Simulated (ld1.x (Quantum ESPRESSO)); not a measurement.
# F: generating and testing a PAW potential

Aim: build the potential from the settings below, then test how well it stands in for the atom: other configurations, scattering, ghost states and the plane-wave cutoff that it needs.

Method: ld1.x (Quantum ESPRESSO) 7.5, LDA (PW92), scalar-relativistic.

### 1 Starting point

The settings as typed:

* element: fluorine (F, Z = 9)
* type: PAW
* frozen core: [He]
* valence charge: 7
* reference configuration: 2s1.75 2p5.25
* partial waves: 2s (bound): rcut 0.45, rcutus 0.55 bohr; 2s channel at 0.05 Ry: rcut 0.45, rcutus 0.55 bohr; 2p (bound): rcut 1.15, rcutus 1.40 bohr; 2p channel at -0.5 Ry: rcut 1.15, rcutus 1.40 bohr; 3d channel at -0.15 Ry: rcut 0.95, rcutus 1.25 bohr; 3d channel at 1.65 Ry: rcut 0.95, rcutus 1.25 bohr
* local potential: all-electron potential smoothed inside 1.00 bohr (lloc = -1)
* core correction: not asked for
* augmentation charge: BESSEL, radius 0.45 bohr

### 2 Generating the potential

F.in

```
 &input
   title='F', zed=9., rel=1, dft='PW', iswitch=3,
   config='[He] 2s1.75 2p5.25 3d-2',
   nld=3, rlderiv=1.55, eminld=-4.0, emaxld=5.0, deld=0.02
 /
 &inputp
   pseudotype=3, lpaw=.true., tm=.true., lloc=-1, rcloc=1.00,
   nlcc=.false.,
   which_augfun='BESSEL', rmatch_augfun=0.45,
   file_pseudopw='F.UPF', file_wfcaegen='ae.wfc', file_wfcncgen='nc.wfc', file_beta='beta', file_chi='chi', file_wfcusgen='us.wfc'
 /
6
2S  1  0   1.75   0.00  0.45  0.55  0.0
2S  1  0   0.00   0.05  0.45  0.55  0.0
2P  2  1   5.25   0.00  1.15  1.40  0.0
2P  2  1   0.00  -0.50  1.15  1.40  0.0
3D  3  2  -2.00  -0.15  0.95  1.25  0.0
3D  3  2  -2.00   1.65  0.95  1.25  0.0
 &test
   configts(1)='2s1.75 2p5.25'
 /
```

On the command line:

```console
$ ld1.x < F.in > F.out
```

The output, F.out (without the banner and most projector matrices):

```text
     Program LD1 v.7.5
     --------------------------- All-electron run ----------------------------

     F
     scalar relativistic calculation

     atomic number is  9.00
     dft =PW   lsd =0 sic =0 latt =0  beta=0.20 tr2=1.0E-14
     Exchange-correlation= PW
                           (   1   4   0   0   0   0   0)
     mesh =1105 r(mesh) =  99.76081 a.u. xmin = -7.00 dx = 0.01250
     1 Ry =  13.60569312 eV, c = 137.03599908

     n l     nl                  e(Ry)          e(Ha)          e(eV)
     1 0     1S 1( 2.00)       -48.4414       -24.2207      -659.0783
     2 0     2S 1( 1.75)        -2.1882        -1.0941       -29.7717
     2 1     2P 1( 5.25)        -0.8378        -0.4189       -11.3990

     final scf error:  8.8E-15 reached in  44 iterations

     Etot =    -198.040177 Ry,     -99.020088 Ha,   -2694.473870 eV

     Ekin =     197.533995 Ry,      98.766997 Ha,    2687.586911 eV
     Encl =    -475.404388 Ry,    -237.702194 Ha,   -6468.206207 eV
     Eh   =      99.057195 Ry,      49.528597 Ha,    1347.741795 eV
     Exc  =     -19.226979 Ry,      -9.613489 Ha,    -261.596370 eV

     normalization and overlap integrals

     s(1S/1S) =  1.000000  <r> =   0.1772  <r2> =    0.0424  r(max) =   0.1154
     s(2S/2S) =  1.000000  <r> =   1.0096  <r2> =    1.2444  r(max) =   0.7713
     s(2P/2P) =  1.000000  <r> =   1.1034  <r2> =    1.6311  r(max) =   0.7066

     ------------------------ End of All-electron run ------------------------

     --------------------- Generating PAW atomic setup --------------------

      Generating local potential from pseudized AE potential:
      Matching radius rcloc =   1.0000

      Local pseudo, rcloc= 1.003 Estimated cut-off energy=    24.47 Ry

      Computing core charge for PAW:

       r > 0.28 : true rho core
       r < 0.28 : rho core = a sin(br)/r    a=  19.38  b=   8.92

      Integrated core pseudo-charge :   0.93
      Wfc-us  2S rcutus= 0.550  Estimated cut-off energy=   135.05 Ry
      Wfc-us  2S rcutus= 0.550  Estimated cut-off energy=   137.80 Ry
      Wfc-us  2P rcutus= 1.388  Estimated cut-off energy=    41.00 Ry
      Wfc-us  2P rcutus= 1.388  Estimated cut-off energy=    43.01 Ry
      Wfc-us  3D rcutus= 1.256  Estimated cut-off energy=    64.06 Ry
      Wfc-us  3D rcutus= 1.256  Estimated cut-off energy=    65.65 Ry

     Required augmentation: BESSEL   radius:    0.450000
     Suggested rho cutoff for augmentation: 489.04 Ry

     Estimated PAW energy =  -57.589797 Ryd

     The PAW screened D coefficients
     0.62074     0.93051     0.00000     0.00000     0.00000     0.00000
     0.93051     1.38256     0.00000     0.00000     0.00000     0.00000
     0.00000     0.00000    -1.00614    -0.58574     0.00000     0.00000
     0.00000     0.00000    -0.58574    -0.33964     0.00000     0.00000
     0.00000     0.00000     0.00000     0.00000    -0.02379    -0.02879
     0.00000     0.00000     0.00000     0.00000    -0.02879    -0.03244

     The PAW descreened D coefficients (US)
     1.23350     1.74386     0.00000     0.00000     0.00000     0.00000
     1.74386     2.46290     0.00000     0.00000     0.00000     0.00000
     0.00000     0.00000     4.02321     2.49118     0.00000     0.00000
     0.00000     0.00000     2.49118     1.54230     0.00000     0.00000
     0.00000     0.00000     0.00000     0.00000    -0.05020    -0.04353
     0.00000     0.00000     0.00000     0.00000    -0.04353    -0.03301

     ------------------- End of pseudopotential generation -------------------

     [... the all-electron block is printed once more ...]


     Computing logarithmic derivative in   1.54349
     Computing logarithmic derivative in   1.54349
     Computing the partial wave expansion
     R is outside the sphere for l=    0 j= 0.00
     R is outside the sphere for l=    0 j= 0.00
     R is outside the sphere for l=    1 j= 0.00
     R is outside the sphere for l=    1 j= 0.00
     R is outside the sphere for l=    2 j= 0.00
     R is outside the sphere for l=    2 j= 0.00

     ---------------------- Testing the pseudopotential ----------------------

     F
     scalar relativistic calculation

     atomic number is  9.00   valence charge is  7.00
     dft = SLA  PW   NOGX NOGC   lsd =0 sic =0 latt =0  beta=0.20 tr2=1.0E-14
     mesh =1105 r(mesh) =  99.76081 xmin = -7.00 dx = 0.01250

     n l     nl             e AE (Ry)        e PS (Ry)    De AE-PS (Ry)
     1 0     2S   1( 1.75)       -2.18818       -2.18821        0.00003
     2 1     2P   1( 5.25)       -0.83781       -0.83781        0.00000

     eps = 2.1E-15  iter =  4

     Etot =    -198.040177 Ry,     -99.020088 Ha,   -2694.473870 eV
     Etotps =   -57.589832 Ry,     -28.794916 Ha,    -783.549579 eV

     Ekin =      50.055280 Ry,      25.027640 Ha,     681.036778 eV
     Encl =    -130.742613 Ry,     -65.371307 Ha,   -1778.843874 eV
     Ehrt =      42.324469 Ry,      21.162235 Ha,     575.853742 eV
     Ecxc =     -19.226968 Ry,      -9.613484 Ha,    -261.596225 eV

     ---------------------- End of pseudopotential test ----------------------
```

Run time: 1.7 s. Hardware: 1 thread of Neoverse-V1, shared host. (Generation and the later configuration tests together.)

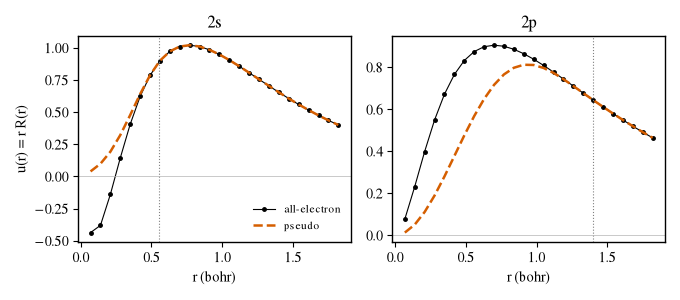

Bound waves of the atom and their pseudo partners (2s, 2p), with the matching radii dotted. The curves join 26 sampled radii.

(Part 1 of 2 ends here.)
